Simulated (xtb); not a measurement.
# Energy and gradient calculation, with input and output: TiHF3 (charge +1)

- system: TiHF3, charge +1, multiplicity 2
- method: GFN1-xTB (xtb 6.7.1)

The geometry is that of the parent species in another charge or spin state. The geometry comes from this level: GFN2-xTB.

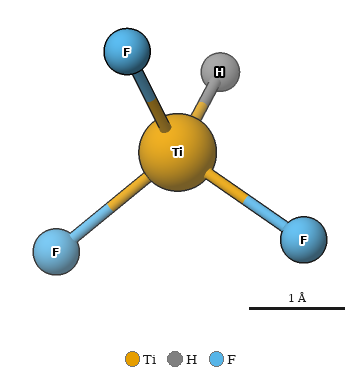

Figure 1. The structure (ball-and-stick view, seen at a tilt). Sticks mark near contacts. Bond lengths as drawn: F–Ti 1.71 Å and H–Ti 1.58 Å.

Input file (coord)
```
$coord angs
    -0.0000600    -0.0002600     0.0230500  Ti
     0.0090300    -0.0151400     1.6047900  H
     1.6121300     0.0089900    -0.5512800  F
    -0.8139500     1.4021000    -0.5248300  F
    -0.8071500    -1.3956900    -0.5517300  F
$end
```

File .CHRG
```
1
```

File .UHF
```
1
```

Launch command:
```bash
xtb coord --grad --gfn 1 -P 1 | tee coord.out
```

Log
```
* xtb version 6.7.1
   ID    Z sym.   atoms
    1   22 Ti     1
    2    1 H      2
    3    9 F      3-5

           -------------------------------------------------
          |                Calculation Setup                |
           -------------------------------------------------

          program call               : xtb coord --grad --gfn 1 -P 1
          coordinate file            : coord
          omp threads                :                     1

           -------------------------------------------------
          |                 G F N 1 - x T B                 |
           -------------------------------------------------

      * Hamiltonian:
        H0-scaling (s, p, d)           1.850000    2.250000    2.000000
        zeta-weighting                 0.000000
      * Dispersion:
        s8                             2.400000
        a1                             0.630000
        a2                             5.000000
        s9                             0.000000
      * Repulsion:
        kExp                           1.500000
        rExp                           1.000000
      * Coulomb:
        alpha                          2.000000
        third order                    atomic
        anisotropic                    false
      * Halogen bond correction:
        rad-scale                      1.300000
        damping                        0.440000

          ...................................................
          :                      SETUP                      :
          :.................................................:
          :  # basis functions                  24          :
          :  # atomic orbitals                  23          :
          :  # shells                           11          :
          :  # electrons                        25          :
          :  # halogen bonds                     0          :
          :  max. iterations                   250          :
          :  Hamiltonian                  GFN1-xTB          :
          :  restarted?                      false          :
          :  GBSA solvation                  false          :
          :  PC potential                    false          :
          :  electronic temp.          300.0000000     K    :
          :  accuracy                    1.0000000          :
          :  -> integral cutoff          0.2500000E+02      :
          :  -> integral neglect         0.1000000E-07      :
          :  -> SCF convergence          0.1000000E-05 Eh   :
          :  -> wf. convergence          0.2000000E-04 e    :
          :  Broyden damping             0.4000000          :
          :  net charge                          1          :
          :  unpaired electrons                  1          :
          ...................................................

 iter      E             dE          RMSdq      gap      omega  full diag
   1    -11.3920780 -0.113921E+02  0.315E+01    0.96       0.0  T
   2    -13.2262425 -0.183416E+01  0.200E+01    0.39       1.0  T
   3    -13.9727862 -0.746544E+00  0.161E+01    5.58       1.0  T
   4    -15.2403919 -0.126761E+01  0.121E+01    6.31       1.0  T
   5    -16.2091095 -0.968718E+00  0.833E+00    5.97       1.0  T
   6    -13.6130531  0.259606E+01  0.110E+01    7.94       1.0  T
   7    -15.9333434 -0.232029E+01  0.461E+01    0.50       1.0  T
   8    -16.9294321 -0.996089E+00  0.482E+01    0.46       1.0  T
   9    -17.2694278 -0.339996E+00  0.488E+01    0.44       1.0  T
  10    -16.1660897  0.110334E+01  0.466E+01    0.49       1.0  T
  11    -16.6583073 -0.492218E+00  0.264E+00    3.54       1.0  T
  12    -15.7426280  0.915679E+00  0.707E+00    5.85       1.0  T
  13    -16.5389376 -0.796310E+00  0.436E+00    3.11       1.0  T
  14    -16.6262109 -0.872733E-01  0.239E+00    4.34       1.0  T
  15    -16.3440652  0.282146E+00  0.650E+00    2.79       1.0  T
  16    -16.6199856 -0.275920E+00  0.399E+00    3.05       1.0  T
  17    -16.7712617 -0.151276E+00  0.136E+00    3.53       1.0  T
  18    -16.4524948  0.318767E+00  0.549E+00    2.84       1.0  T
  19    -16.6399040 -0.187409E+00  0.360E+00    3.09       1.0  T
  20    -16.6737617 -0.338577E-01  0.313E+00    3.17       1.0  T
  21    -16.6990951 -0.253335E-01  0.274E+00    3.24       1.0  T
  22    -16.7245077 -0.254126E-01  0.219E+00    3.33       1.0  T
  23    -16.7611507 -0.366429E-01  0.112E+00    3.53       1.0  T
  24    -16.7699610 -0.881031E-02  0.606E-01    3.64       1.0  T
  25    -16.7730543 -0.309330E-02  0.281E-01    3.71       1.0  T
  26    -16.7736702 -0.615925E-03  0.144E-01    3.74       1.0  T
  27    -16.7738814 -0.211232E-03  0.554E-02    3.76       1.0  T
  28    -16.7739027 -0.213141E-04  0.320E-02    3.77       1.4  T
  29    -16.7739162 -0.134728E-04  0.197E-03    3.77      22.7  T
  30    -16.7739152  0.102790E-05  0.789E-03    3.77       5.7  T
  31    -16.7739160 -0.787465E-06  0.410E-03    3.77      10.9  T
  32    -16.7739163 -0.288085E-06  0.167E-04    3.77     267.0  T
  33    -16.7739163  0.505313E-08  0.543E-04    3.77      82.3  T
  34    -16.7739163 -0.484256E-08  0.176E-04    3.77     254.4  T

   *** convergence criteria satisfied after 34 iterations ***

         #    Occupation            Energy/Eh            Energy/eV
      -------------------------------------------------------------
         1        2.0000           -1.2156446             -33.0794
       ...           ...                  ...                  ...
         7        2.0000           -0.8336821             -22.6856
         8        2.0000           -0.8246263             -22.4392
         9        2.0000           -0.8246234             -22.4391
        10        2.0000           -0.8245785             -22.4379
        11        2.0000           -0.8245762             -22.4379
        12        2.0000           -0.8196892             -22.3049
        13        1.0000           -0.7966485             -21.6779 (HOMO)
        14                         -0.6580006             -17.9051 (LUMO)
        15                         -0.6579947             -17.9049
        16                         -0.6325641             -17.2129
        17                         -0.6224603             -16.9380
        18                         -0.6224491             -16.9377
       ...                                ...                  ...
        23                          0.2458854               6.6909
      -------------------------------------------------------------
                  HL-Gap            0.1386479 Eh            3.7728 eV
             Fermi-level           -0.7677414 Eh          -20.8913 eV

 SCC (total)                   0 d,  0 h,  0 min,  0.006 sec
 SCC setup                      ...        0 min,  0.000 sec (  1.022%)
 Dispersion                     ...        0 min,  0.000 sec (  0.438%)
 classical contributions        ...        0 min,  0.000 sec (  0.188%)
 integral evaluation            ...        0 min,  0.001 sec ( 14.596%)
 iterations                     ...        0 min,  0.003 sec ( 55.358%)
 molecular gradient             ...        0 min,  0.002 sec ( 26.635%)
 printout                       ...        0 min,  0.000 sec (  1.611%)

         :::::::::::::::::::::::::::::::::::::::::::::::::::::
         ::                     SUMMARY                     ::
         :::::::::::::::::::::::::::::::::::::::::::::::::::::
         :: total energy             -16.743810661755 Eh    ::
         :: gradient norm              0.025624798034 Eh/a0 ::
         :: HOMO-LUMO gap              3.772802245362 eV    ::
         ::.................................................::
         :: SCC energy               -16.773916268750 Eh    ::
         :: -> electrostatic           0.215773522263 Eh    ::
         :: repulsion energy           0.030972956453 Eh    ::
         :: dispersion energy         -0.000867349457 Eh    ::
         :: halogen bond corr.         0.000000000000 Eh    ::
         :: add. restraining           0.000000000000 Eh    ::
         :: total charge               1.000000000005 e     ::
         :::::::::::::::::::::::::::::::::::::::::::::::::::::

           -------------------------------------------------
          |                Property Printout                |
           -------------------------------------------------

    * Orbital Energies and Occupations

         #    Occupation            Energy/Eh            Energy/eV
      -------------------------------------------------------------
         1        2.0000           -1.2156446             -33.0794
         2        2.0000           -1.1313082             -30.7845
         3        2.0000           -1.1313032             -30.7843
         4        2.0000           -0.9027963             -24.5663
         5        2.0000           -0.8428710             -22.9357
         6        2.0000           -0.8336858             -22.6857
         7        2.0000           -0.8336821             -22.6856
         8        2.0000           -0.8246263             -22.4392
         9        2.0000           -0.8246234             -22.4391
        10        2.0000           -0.8245785             -22.4379
        11        2.0000           -0.8245762             -22.4379
        12        2.0000           -0.8196892             -22.3049
        13        1.0000           -0.7966485             -21.6779 (HOMO)
        14                         -0.6580006             -17.9051 (LUMO)
        15                         -0.6579947             -17.9049
        16                         -0.6325641             -17.2129
        17                         -0.6224603             -16.9380
        18                         -0.6224491             -16.9377
        19                         -0.3908782             -10.6363
        20                         -0.3275979              -8.9144
        21                         -0.3275450              -8.9130
        22                         -0.3127203              -8.5096
        23                          0.2458854               6.6909
      -------------------------------------------------------------
                  HL-Gap            0.1386479 Eh            3.7728 eV
             Fermi-level           -0.7677414 Eh          -20.8913 eV

  Mulliken/CM5 charges         n(s)   n(p)   n(d)
     1Ti    1.20838  1.66840   0.995  1.082  0.715
     2H     0.23352  0.24572   0.766  0.000  0.000
     3F    -0.14730 -0.30470   1.723  5.425  0.000
     4F    -0.14730 -0.30469   1.723  5.425  0.000
     5F    -0.14730 -0.30472   1.723  5.425  0.000

Wiberg/Mayer (AO) data.
largest (>0.10) Wiberg bond orders for each atom

 ---------------------------------------------------------------------------
     #   Z sym  total        # sym  WBO       # sym  WBO       # sym  WBO
 ---------------------------------------------------------------------------
     1  22 Ti   3.979 --     5 F    1.118     4 F    1.118     3 F    1.118
                             2 H    0.625
     2   1 H    0.856 --     1 Ti   0.625
     3   9 F    1.432 --     1 Ti   1.118     4 F    0.118     5 F    0.118
     4   9 F    1.432 --     1 Ti   1.118     3 F    0.118     5 F    0.118
     5   9 F    1.432 --     1 Ti   1.118     4 F    0.118     3 F    0.118
 ---------------------------------------------------------------------------

Topologies differ in total number of bonds
Writing topology from bond orders to xtbtopo.mol

 dipole moment from electron density (au)
     X       Y       Z
   0.0047  -0.0091   0.9577  total (Debye):    2.434

           -------------------------------------------------
          | TOTAL ENERGY              -16.743810661755 Eh   |
          | GRADIENT NORM               0.025624798034 Eh/α |
          | HOMO-LUMO GAP               3.772802245362 eV   |
           -------------------------------------------------

------------------------------------------------------------------------
------------------------------------------------------------------------
 total:
 *  cpu-time:     0 d,  0 h,  0 min,  0.011 sec
 * ratio c/w:     1.000 speedup
 SCF:
 *  cpu-time:     0 d,  0 h,  0 min,  0.006 sec
 * ratio c/w:     1.000 speedup
```

Standard error
```
normal termination of xtb
```

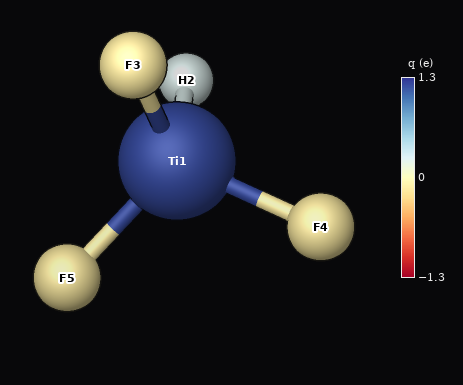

Figure 2. Mulliken charges, as the colour of each atom (ball-and-stick view, seen at a tilt; atoms are numbered from 1 in the order of the input). By element: Ti +1.21, H +0.23 and F −0.15 e.

Summary

```csv
quantity,value
outcome,converged
electrons treated,25
total energy,−16.743811 hartree
dispersion energy,−0.000867 hartree
basis functions,24
largest force,0.884 eV/Å
hardware,"1 thread of Intel Xeon (Sapphire Rapids), 192 GiB of memory available, shared host"
peak memory,0.068 GiB
```
